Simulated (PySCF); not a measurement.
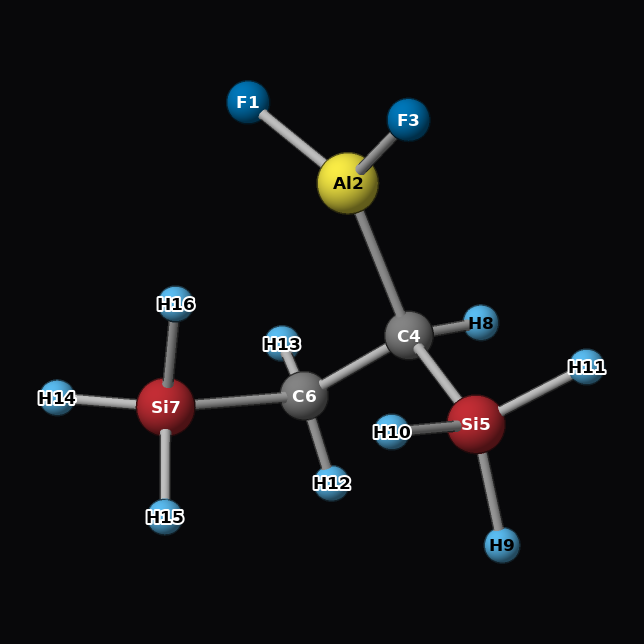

The questions are on isotropic NMR shieldings of the H atoms. Computed geometry: GFN2-xTB optimisation. No frequency run is at hand to confirm it as a minimum. Level of theory: GIAO PBE0/pcSseg-1 NMR shielding, non-relativistic, gas phase (PySCF 2.14.0).

List the isotropic NMR shieldings of the H atoms.

```
atom  σ (ppm)
  H8    30.52
  H9    27.74
 H10    27.68
 H11    27.65
 H12    30.57
 H13    30.08
 H14    27.18
 H15    27.19
 H16    28.40
```

The geometry is semi-empirical. Around Al, Si such bond lengths and angles can be off by a tenth of an ångström or more and by several degrees, and values that hang on the shape move with them.

The PBE0/pcSseg-1 NMR shielding run behind this (16 atoms in its input) took 36 s of wall time on one thread of Arm Neoverse V2, with a peak memory of 0.84 GiB. The host was shared with other jobs.
